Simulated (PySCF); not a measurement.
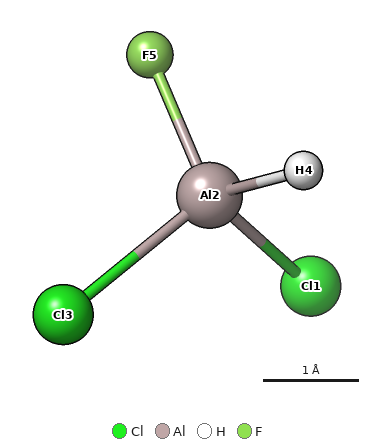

The starting structure (ball-and-stick view, seen at a tilt; atoms are numbered from 1 in the order of the input). Sticks mark near contacts. Bond lengths as drawn: Al–Cl 2.11 Å, Al–F 1.69 Å and Al–H 1.55 Å.

**Geometry relaxation of AlHCl$_{2}$F (charge −1)**

System: AlHCl$_{2}$F, charge −1.
Method: PBE0-D3(BJ)/ma-def2-SVP geometry optimisation, gas phase (PySCF 2.14.0).

### Log
```
step   0  E = -1262.64225681  max force = 0.021263
step   1  E = -1262.64821018  max force = 0.004069
step   2  E = -1262.64844795  max force = 0.000885
step   3  E = -1262.64846189  max force = 0.000216
optimisation converged
```

### Trajectory as extended XYZ (Å, eV, eV/Å), 4 frames, from step=0 to step=3
```
5
Properties=species:S:1:pos:R:3:forces:R:3 step=0 energy=-34358.24586
Cl   -1.7005   -0.9209   -0.2795   -1.0800  -0.7763  -0.3594
Al    0.0235    0.0849    0.4103   -0.0150   0.9814   0.3229
Cl    1.7652   -0.8748   -0.2997    1.0934  -0.7419  -0.3750
H     0.0001    1.5271   -0.1650   -0.0071   0.7378  -0.2682
F     0.0305    0.1675    2.1008    0.0086  -0.2011   0.6797
5
Properties=species:S:1:pos:R:3:forces:R:3 step=1 energy=-34358.40785
Cl   -1.7681   -0.9702   -0.3103    0.1652   0.1136   0.0617
Al    0.0197    0.1504    0.4036    0.0032  -0.1861   0.0275
Cl    1.8264   -0.9206   -0.3371   -0.1676   0.1134   0.0542
H    -0.0032    1.6564   -0.1513    0.0019  -0.0987   0.0658
F     0.0322    0.0671    2.1233   -0.0027   0.0578  -0.2092
5
Properties=species:S:1:pos:R:3:forces:R:3 step=2 energy=-34358.41432
Cl   -1.7581   -0.9691   -0.3034    0.0385   0.0215   0.0178
Al    0.0203    0.1416    0.4034   -0.0009  -0.0396  -0.0455
Cl    1.8160   -0.9149   -0.3406   -0.0398   0.0256   0.0092
H    -0.0047    1.6446   -0.1410    0.0002  -0.0103   0.0076
F     0.0352    0.0811    2.1152    0.0021   0.0028   0.0110
5
Properties=species:S:1:pos:R:3:forces:R:3 step=3 energy=-34358.41470
Cl   -1.7555   -0.9706   -0.2962   -0.0042  -0.0066   0.0033
Al    0.0203    0.1399    0.4026    0.0003   0.0046   0.0111
Cl    1.8109   -0.9091   -0.3497    0.0027   0.0003  -0.0089
H    -0.0086    1.6436   -0.1373   -0.0007   0.0028   0.0002
F     0.0420    0.0796    2.1154    0.0020  -0.0012  -0.0057
```

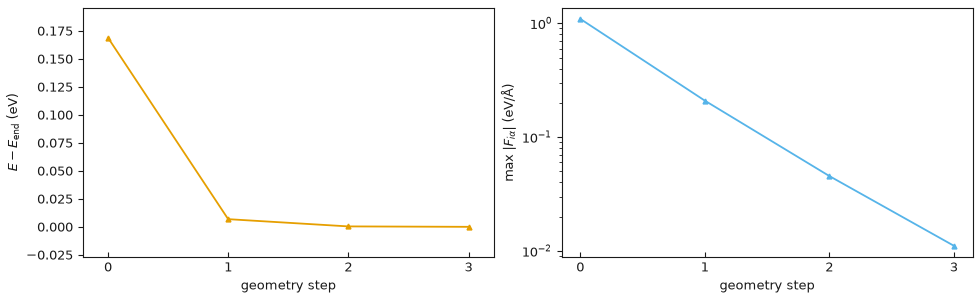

Progress of the relaxation, step by step (steps are counted from 0).

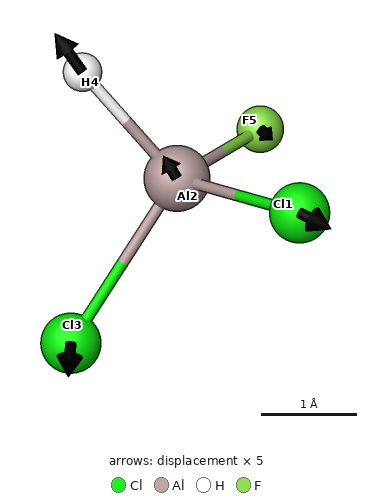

The starting structure with the displacements as black arrows, magnified 5 times (ball-and-stick view, seen at a tilt). The two geometries are laid on each other by the best rigid fit. After 3 geometry steps the energy has fallen by 0.169 eV. Largest force component: 1.1 eV/Å at the start, 0.011 eV/Å at the end. The atom that moves furthest after the best rigid fit is H4 (0.10 Å). Largest moves by element: H 0.10 Å, Cl 0.08 Å, Al 0.06 Å, F 0.04 Å. Among the contacts that change: Al2–Cl3 2.112 → 2.207 Å, Al2–H4 1.553 → 1.598 Å, Al2–F5 1.693 → 1.714 Å. Among the angles that change: H4–Al2–F5 109.0° → 111.8°, Cl1–Al2–F5 110.7° → 108.0°, Cl1–Al2–H4 108.0° → 110.6°. (Atoms are counted from 1 in the order of the input.)

The run was set up as follows.

### Input file
```
{"job": {"xc": "PBE0", "basis": "ma-def2-SVP", "d3": "d3bj", "grid": 1, "kind": "geom"}, "charge": -1, "multiplicity": 1}
Cl    -1.700501    -0.920890    -0.279476
Al     0.023503     0.084904     0.410319
Cl     1.765229    -0.874824    -0.299726
H      0.000138     1.527046    -0.165008
F      0.030453     0.167500     2.100840
```

The first line tells a small driver script what to run in PySCF; the rest is the geometry in Å.

Launched with:
```bash
OMP_NUM_THREADS=1 python <driver script> task.json out
```

### Summary

| quantity | value |
| --- | --- |
| outcome | converged |
| total energy | −1262.648462 hartree |
| point group | Cs |
| hardware | 1 CPU thread, shared host |
| wall time | 11 s |
| peak memory | 0.37 GiB |

Hardware: one thread of Intel Xeon Platinum 8259CL. The machine was shared with other jobs.
